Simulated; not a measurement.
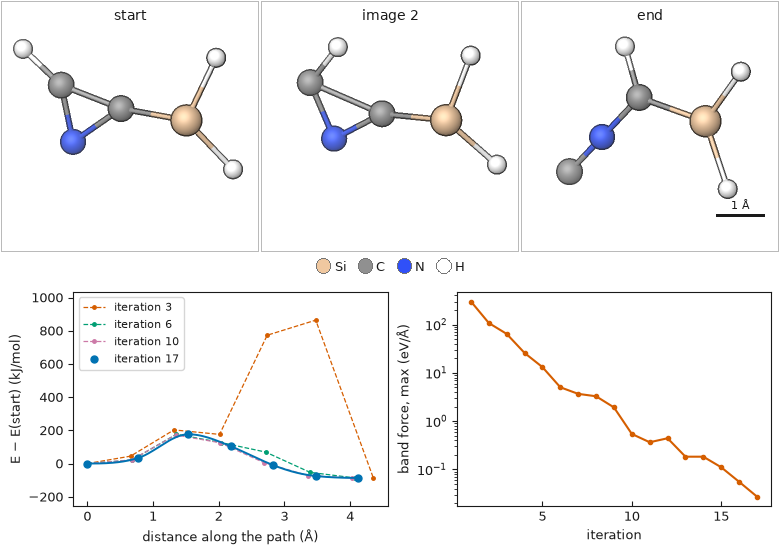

A nudged-elastic-band calculation for C2H3NSi. Images are numbered from 0 (start) to 6 (end). The plot follows the band through its iterations. Style: ball-and-stick. Shown at a tilt.

These are results of UKS revPBE-D4/def2-SVP, not measurements. Run with 5 movable images; climbing image; force threshold 0.05 eV/Å; iteration limit 60; starting path through a guess of the saddle point.

Q: Judge this run.

A: The result is final at these settings. The band converged in 17 iterations. The largest component of the band force went from 300 to 0.027 eV/Å. The climbing image converged on the top of the path. Its vibrational analysis gives one imaginary mode (459i cm⁻¹), as a transition state must have. The first iteration put the highest image at 5921.8 kJ/mol. The energy climbs by 176.1 kJ/mol to image 2 and then falls by 262.7 kJ/mol, so the end point sits at −86.6 kJ/mol.

Wall times: revPBE-D4/def2-SVP vibrational analysis, 38 s; revPBE-D4/def2-SVP path search (7 atoms), 2.4 min. They ran on 2 threads of Intel Xeon Platinum 8259CL (Skylake/Cascade Lake). This isn't a like-for-like benchmark. The hosts were shared with other jobs. The program was a development build.
